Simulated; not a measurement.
## Run report: C2H9NOSn, geometry relaxation (part 1 of 2)

C2H9NOSn, computed with RKS PBE-D4/def2-SVP.

The input holds or restrains some coordinates. It belongs to a series of runs on one base structure; here: pulled along the bonds that form and break, towards end B.

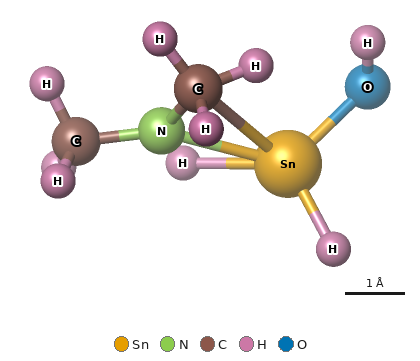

The starting structure (ball-and-stick view, seen at a tilt). Sticks mark near contacts.

Summary:

- outcome: converged under the restraints of the input
- total energy: −11577.7866 eV
- mean-field energy: −11577.5117 eV
- largest force (length of the vector) at the end, held atoms and coordinates included: 1.124 eV/Å
- hardware: 4 threads of Arm Neoverse V1, 24 GiB of memory available, shared host
- wall time: 31 s (CPU time 1.9 min)
- peak memory: 0.18 GiB

Input:
```yaml
crystal:
  periodic: [false, false, false]
  atoms:
    - { symbol: Sn, position_ang: [0.0, 0.0, 0.0] }
    - { symbol: "N", position_ang: [1.3802, 0.0, 1.8398] }
    - { symbol: C, position_ang: [0.164, -0.3762, 2.5748] }
    - { symbol: H, position_ang: [-0.484, -0.9999, 1.9243] }
    - { symbol: H, position_ang: [0.4425, -0.9533, 3.4812] }
    - { symbol: H, position_ang: [-0.386, 0.5401, 2.8747] }
    - { symbol: C, position_ang: [2.5964, 0.3762, 2.5748] }
    - { symbol: H, position_ang: [2.8443, -0.4163, 3.3113] }
    - { symbol: H, position_ang: [3.4387, 0.4943, 1.8616] }
    - { symbol: H, position_ang: [2.4259, 1.3351, 3.1072] }
    - { symbol: H, position_ang: [1.8827, 0.0, 0.4681] }
    - { symbol: H, position_ang: [-0.8195, 1.4198, -0.5794] }
    - { symbol: O, position_ang: [-0.9232, -1.5994, -0.6527] }
    - { symbol: H, position_ang: [-1.3778, -2.065, 0.1197] }
basis:
  gaussian: { orbitals: def2-SVP }
hamiltonian:
  xc: pbe
  dispersion: d4
relax:
  f_tol: 0.15
  max_steps: 25
  restrain:
    - { distance: [1, 10], at: 1.06, k: 30.0 }
    - { distance: [0, 1], at: 3.3, k: 30.0 }
    - { distance: [0, 10], at: 2.94, k: 30.0 }
output:
  orbitals: {}
```

Run as:
```bash
dft run input.yaml --threads 4 --pin off --max-ram 5120MiB --backend cpu --events-out ev --progress --plain --runs-dir out
```

What the program printed:
```
The last accepted step is kept in [file] (removed where the run ends without a failure and the disk answers)
Engine: dft, aarch64-unknown-linux-gnu
Functional definition: PBE
  parameter kappa = 0.804
  parameter beta = 0.06672455060314922
  exchange = pbe_x(kappa = kappa, mu = beta*pi^2/3)
  correlation = pbe_c(beta = beta)
1444 factors; their error is unknown
mean field evaluation 1: about -11554.9075 eV, gradient 8.8e1 eV
mean field evaluation 2: about -11418.4273 eV, gradient 2.2e2 eV
mean field evaluation 4: about -11566.8095 eV, gradient 4.6e1 eV
mean field evaluation 8: about -11572.6519 eV, gradient 1.0e0 eV
mean field evaluation 16: about -11572.6086 eV, gradient 2.3e-3 eV
mean field -11572.60860186 eV, -425.2855219223 hartree, gradient 7.7e-6 eV, S^2 0.000000; 1 other end points of the search recorded, 0 dependent functions left out
the calculation of the forces begins
reference -11572.60864434 eV, -425.2855234835 hartree; 29, 29 occupied and 98, 98 virtual orbitals, 1444 factors
relax step   1: F+E_penalty+E_count = -11572.89598993 eV  Δ(F+E_penalty+E_count) = +0.000e0 eV  max|allowed force component| = 3.475e0 eV/Å  E_restraint = 32.41075164 eV  max|allowed force component, restraints' pulls added| = 4.365e1 eV/Å  Δτ_max = 0.0000 Å  (47 SCF iters, accepted)
  distance N 1 - H 10 = 1.4608 Å
  distance Sn 0 - N 1 = 2.3000 Å
  distance Sn 0 - H 10 = 1.9400 Å
these checks for a lower state are left out or cut short: starts, cluster_reference, orbital_swaps, neighbouring_geometries, increment
1444 factors; their error is unknown
mean field evaluation 32: about -11572.3897 eV, gradient 7.3e-4 eV
mean field -11572.38968936 eV, -425.2774770364 hartree, gradient 2.4e-5 eV, S^2 0.000000; 0 other end points of the search recorded, 0 dependent functions left out
[... from here on the field's lines of each further geometry are left out, up to the last ...]
relax step   2: F+E_penalty+E_count = -11572.68535421 eV  Δ(F+E_penalty+E_count) = +2.106e-1 eV  max|allowed force component| = 5.216e0 eV/Å  E_restraint = 18.04655334 eV  max|allowed force component, restraints' pulls added| = 2.933e1 eV/Å  Δτ_max = 0.1949 Å  (38 SCF iters, accepted)
relax step   3: F+E_penalty+E_count = -11572.59163366 eV  Δ(F+E_penalty+E_count) = +9.372e-2 eV  max|allowed force component| = 6.438e0 eV/Å  E_restraint = 7.43392577 eV  max|allowed force component, restraints' pulls added| = 1.624e1 eV/Å  Δτ_max = 0.1948 Å  (39 SCF iters, accepted)
relax step   4: F+E_penalty+E_count = -11573.41217000 eV  Δ(F+E_penalty+E_count) = -8.205e-1 eV  max|allowed force component| = 6.331e0 eV/Å  E_restraint = 1.61782514 eV  max|allowed force component, restraints' pulls added| = 8.876e0 eV/Å  Δτ_max = 0.1946 Å  (39 SCF iters, accepted)
relax step   5: F+E_penalty+E_count = -11574.85395408 eV  Δ(F+E_penalty+E_count) = -1.442e0 eV  max|allowed force component| = 4.434e0 eV/Å  E_restraint = 0.20846188 eV  max|allowed force component, restraints' pulls added| = 4.534e0 eV/Å  Δτ_max = 0.1947 Å  (37 SCF iters, accepted)
relax step   6: F+E_penalty+E_count = -11575.95359186 eV  Δ(F+E_penalty+E_count) = -1.100e0 eV  max|allowed force component| = 2.165e0 eV/Å  E_restraint = 0.01658075 eV  max|allowed force component, restraints' pulls added| = 1.695e0 eV/Å  Δτ_max = 0.1949 Å  (30 SCF iters, accepted)
relax step   7: F+E_penalty+E_count = -11576.60955769 eV  Δ(F+E_penalty+E_count) = -6.560e-1 eV  max|allowed force component| = 1.725e0 eV/Å  E_restraint = 0.07583682 eV  max|allowed force component, restraints' pulls added| = 2.046e0 eV/Å  Δτ_max = 0.1916 Å  (30 SCF iters, accepted)
relax step   8: F+E_penalty+E_count = -11576.90985198 eV  Δ(F+E_penalty+E_count) = -3.003e-1 eV  max|allowed force component| = 1.558e0 eV/Å  E_restraint = 0.01912089 eV  max|allowed force component, restraints' pulls added| = 1.298e0 eV/Å  Δτ_max = 0.1948 Å  (31 SCF iters, accepted)
relax step   9: F+E_penalty+E_count = -11577.24371963 eV  Δ(F+E_penalty+E_count) = -3.339e-1 eV  max|allowed force component| = 1.119e0 eV/Å  E_restraint = 0.00942322 eV  max|allowed force component, restraints' pulls added| = 1.085e0 eV/Å  Δτ_max = 0.1999 Å  (31 SCF iters, accepted)
relax step  10: F+E_penalty+E_count = -11577.51665291 eV  Δ(F+E_penalty+E_count) = -2.729e-1 eV  max|allowed force component| = 1.241e0 eV/Å  E_restraint = 0.00874033 eV  max|allowed force component, restraints' pulls added| = 8.403e-1 eV/Å  Δτ_max = 0.2000 Å  (31 SCF iters, accepted)
relax step  11: F+E_penalty+E_count = -11577.67930432 eV  Δ(F+E_penalty+E_count) = -1.627e-1 eV  max|allowed force component| = 1.516e0 eV/Å  E_restraint = 0.02961881 eV  max|allowed force component, restraints' pulls added| = 1.033e0 eV/Å  Δτ_max = 0.1942 Å  (31 SCF iters, accepted)
relax step  12: F+E_penalty+E_count = -11577.74446699 eV  Δ(F+E_penalty+E_count) = -6.516e-2 eV  max|allowed force component| = 1.414e0 eV/Å  E_restraint = 0.01993891 eV  max|allowed force component, restraints' pulls added| = 4.062e-1 eV/Å  Δτ_max = 0.1440 Å  (30 SCF iters, accepted)
relax step  13: F+E_penalty+E_count = -11577.77298334 eV  Δ(F+E_penalty+E_count) = -2.852e-2 eV  max|allowed force component| = 1.071e0 eV/Å  E_restraint = 0.01950388 eV  max|allowed force component, restraints' pulls added| = 7.664e-1 eV/Å  Δτ_max = 0.1867 Å  (30 SCF iters, accepted)
relax step  14: F+E_penalty+E_count = -11577.76847310 eV  Δ(F+E_penalty+E_count) = +4.510e-3 eV  max|allowed force component| = 9.426e-1 eV/Å  E_restraint = 0.02033751 eV  max|allowed force component, restraints' pulls added| = 7.754e-1 eV/Å  Δτ_max = 0.1982 Å  (31 SCF iters, rejected (line search))
relax step  15: F+E_penalty+E_count = -11577.78415151 eV  Δ(F+E_penalty+E_count) = -1.117e-2 eV  max|allowed force component| = 1.161e0 eV/Å  E_restraint = 0.01782637 eV  max|allowed force component, restraints' pulls added| = 2.155e-1 eV/Å  Δτ_max = 0.0990 Å  (31 SCF iters, accepted)
the calculation of the forces begins
reference -11577.51172345 eV, -425.4657083176 hartree; 29, 29 occupied and 98, 98 virtual orbitals, 1444 factors
relax step  16: F+E_penalty+E_count = -11577.78653390 eV  Δ(F+E_penalty+E_count) = -2.382e-3 eV  max|allowed force component| = 1.054e0 eV/Å  E_restraint = 0.01607215 eV  max|allowed force component, restraints' pulls added| = 5.571e-2 eV/Å  Δτ_max = 0.0998 Å  (32 SCF iters, accepted)
  distance N 1 - H 10 = 1.0415 Å
  distance Sn 0 - N 1 = 3.2751 Å
  distance Sn 0 - H 10 = 2.9505 Å
```

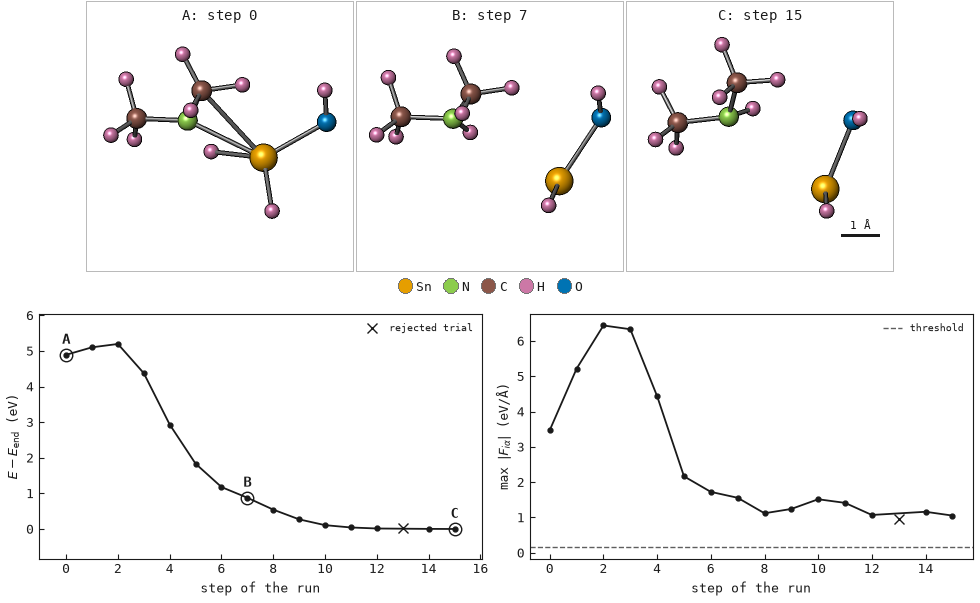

Frames of the restrained relaxation (ball-and-stick view, seen at a tilt) above the curves, on which the letters mark them (the first geometry is step 0 here and step 1 in the log).

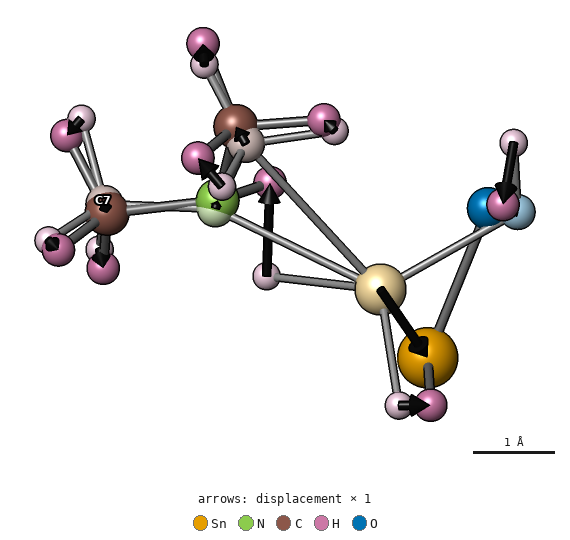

Start (faint) and end (solid) with the displacements as black arrows, at true length (ball-and-stick view, seen at a tilt). The two geometries are laid on each other by the best rigid fit. Over 15 geometry steps the energy falls by 4.891 eV. The largest force component goes from 3.5 to 1.1 eV/Å. The line search rejected the trial step at point 13 (counted from 0) and went back. The atom that moves furthest after the best rigid fit is Sn1 (1.23 Å). Largest moves by element: Sn 1.23 Å, H 1.18 Å, O 0.37 Å, C 0.26 Å, N 0.11 Å. Distances before and after: Sn1–C3 2.607 → 4.005 Å, Sn1–H11 1.940 → 2.950 Å, Sn1–N2 2.300 → 3.275 Å, N2–H11 1.461 → 1.041 Å. New bonds form: N2–H11 (1.46 → 1.04 Å). Bonds break: Sn1–H11 (1.94 → 2.95 Å), Sn1–N2 (2.30 → 3.28 Å). Among the angles that change: H12–Sn1–O13 109.5° → 93.9°, N2–C7–H8 109.5° → 113.7°, N2–C3–H5 109.5° → 113.6°. (Atoms are counted from 1 in the order of the input.)

```
1444 factors; their error is unknown
mean field -11577.51168203 eV, -425.4657067955 hartree, gradient 2.3e-5 eV, S^2 0.000000; 1 other end points of the search recorded, 0 dependent functions left out
the calculation of the forces begins
reference -11577.51172345 eV, -425.4657083176 hartree; 29, 29 occupied and 98, 98 virtual orbitals, 1444 factors
Total energy: -11577.78657532 eV, -425.4758089373 hartree
Atom 0 at     0.198888     0.169471    -1.181707 Å, force     0.060402     0.094864     0.450445 eV/Å
Atom 1 at     1.368612    -0.095194     1.865929 Å, force    -0.157274    -0.358530    -1.053724 eV/Å
Atom 2 at     0.313828    -0.534874     2.759232 Å, force     0.001676     0.013150    -0.010661 eV/Å
Atom 3 at    -0.468081    -1.036239     2.155479 Å, force     0.015904     0.004733    -0.002071 eV/Å
Atom 4 at     0.662324    -1.248968     3.547862 Å, force    -0.002360    -0.005765     0.008636 eV/Å
Atom 5 at    -0.142408     0.337136     3.274582 Å, force     0.003114    -0.001622     0.008046 eV/Å
Atom 6 at     2.534201     0.497389     2.487574 Å, force    -0.007292    -0.009991    -0.006219 eV/Å
Atom 7 at     3.021168    -0.161137     3.252096 Å, force     0.005482     0.002355    -0.000828 eV/Å
Atom 8 at     3.290472     0.751494     1.718649 Å, force    -0.004107    -0.000289    -0.000656 eV/Å
Atom 9 at     2.249924     1.440392     3.001141 Å, force     0.004222     0.003409     0.007450 eV/Å
Atom 10 at     1.610530    -0.856327     1.197446 Å, force     0.015822     0.297527     0.612705 eV/Å
Atom 11 at    -1.199630     1.266370    -0.750321 Å, force     0.043069    -0.021750    -0.021660 eV/Å
Atom 12 at    -0.686015    -1.502916    -0.384463 Å, force     0.008126    -0.029872     0.021321 eV/Å
Atom 13 at    -1.569612    -1.271199    -0.038098 Å, force     0.013217     0.011780    -0.012784 eV/Å
Dipole moment:     0.177375     0.101522     0.267922 e Å
```

Trajectory as extended XYZ (Å, eV, eV/Å), 16 frames, from step=1 to step=16:
```
14
Properties=species:S:1:pos:R:3:forces:R:3 step=1 energy=-11572.89599
Sn    0.0000    0.0000    0.0000    3.4709   1.8285  -3.4755
N     1.3802    0.0000    1.8398    1.3826   0.4813   1.1399
C     0.1640   -0.3762    2.5748    2.1732   0.6543   0.5508
H    -0.4840   -0.9999    1.9243   -0.5084  -0.5384  -0.0100
H     0.4425   -0.9533    3.4812   -0.4072  -0.4494   0.2458
H    -0.3860    0.5401    2.8747   -0.4352  -0.1193   0.3102
C     2.5964    0.3762    2.5748   -1.6848   0.3334  -0.0508
H     2.8443   -0.4163    3.3113    0.2262  -0.0652   0.1975
H     3.4387    0.4943    1.8616   -0.0125   0.0033   0.0160
H     2.4259    1.3351    3.1072    0.4223   0.1673   0.3477
H     1.8827    0.0000    0.4681   -1.9490  -1.2329   0.1025
H    -0.8195    1.4198   -0.5794   -1.0610   0.6870   0.4884
O    -0.9232   -1.5994   -0.6527   -1.9367  -1.9780   1.3362
H    -1.3778   -2.0650    0.1197    0.3197   0.2280  -1.1988
14
Properties=species:S:1:pos:R:3:forces:R:3 step=2 energy=-11572.68535
Sn   -0.1480    0.0136   -0.1262    5.2165   1.6606  -1.4309
N     1.4504   -0.0029    1.8748    0.2487   0.0854  -1.9926
C     0.1790   -0.3723    2.5745    2.3631   0.6758  -0.5161
H    -0.4842   -1.0011    1.9247    0.0146  -0.1626   0.0482
H     0.4401   -0.9555    3.4826   -0.2592  -0.3264   0.1806
H    -0.3871    0.5391    2.8759   -0.1819  -0.1192   0.2013
C     2.6017    0.3807    2.5825   -0.2449   0.2117   0.8993
H     2.8460   -0.4165    3.3129    0.6022   0.0048   0.5310
H     3.4390    0.4945    1.8621    0.1127   0.0764   0.2436
H     2.4279    1.3369    3.1096    0.4626   0.3769   0.5343
H     1.9622   -0.0065    0.5472   -3.2060  -1.0884   2.2963
H    -0.8278    1.4268   -0.5788   -2.2205   2.1963  -0.2720
O    -0.9370   -1.6157   -0.6537   -2.9671  -3.4872   0.1401
H    -1.3780   -2.0656    0.1171    0.0591  -0.1042  -0.8632
14
Properties=species:S:1:pos:R:3:forces:R:3 step=3 energy=-11572.59163
Sn   -0.2849    0.0277   -0.2640    6.4378   1.3974  -0.0662
N     1.5383   -0.0089    1.8849   -2.4286  -1.1607  -4.8422
C     0.2018   -0.3661    2.5635    2.2901   0.5835  -1.0563
H    -0.4808   -1.0002    1.9248    0.5049   0.1186   0.1711
H     0.4393   -0.9562    3.4817   -0.0798  -0.0758  -0.0588
H    -0.3857    0.5376    2.8759    0.1688  -0.1084   0.0094
C     2.6117    0.3831    2.5946    1.8907   0.6371   1.9676
H     2.8534   -0.4164    3.3197    0.8461   0.0286   0.8385
H     3.4417    0.4958    1.8662    0.3537   0.1844   0.5523
H     2.4316    1.3405    3.1146    0.4851   0.5264   0.6455
H     2.0157   -0.0166    0.6763   -3.7741  -0.8195   3.5375
H    -0.8531    1.4539   -0.5861   -3.1250   3.5217  -0.7131
O    -0.9641   -1.6487   -0.6614   -3.2327  -4.3076  -0.7412
H    -1.3806   -2.0702    0.1148   -0.3369  -0.5255  -0.2438
14
Properties=species:S:1:pos:R:3:forces:R:3 step=4 energy=-11573.41217
Sn   -0.3837    0.0460   -0.4307    6.3311   0.5215  -0.3188
N     1.6089   -0.0346    1.8711   -3.9012  -1.3971  -3.8458
C     0.2322   -0.3593    2.5445    2.0342   0.3211  -1.0887
H    -0.4682   -0.9969    1.9272    0.7058   0.2169   0.0519
H     0.4419   -0.9536    3.4760    0.0418   0.1148  -0.2788
H    -0.3765    0.5358    2.8722    0.5178  -0.0963  -0.2152
C     2.6380    0.3882    2.6184    2.1190   0.7309   2.0029
H     2.8724   -0.4150    3.3387    0.8790   0.1003   0.9453
H     3.4549    0.5013    1.8803    0.6499   0.2763   0.6861
H     2.4406    1.3501    3.1265    0.4218   0.4659   0.5857
H     2.0414   -0.0315    0.8424   -3.3547  -0.7866   2.0145
H    -0.9132    1.5186   -0.6011   -3.2648   3.5611  -0.2365
O    -1.0123   -1.7084   -0.6797   -2.4604  -3.2589  -0.7255
H    -1.3922   -2.0853    0.1197   -0.7193  -0.7699   0.4229
```
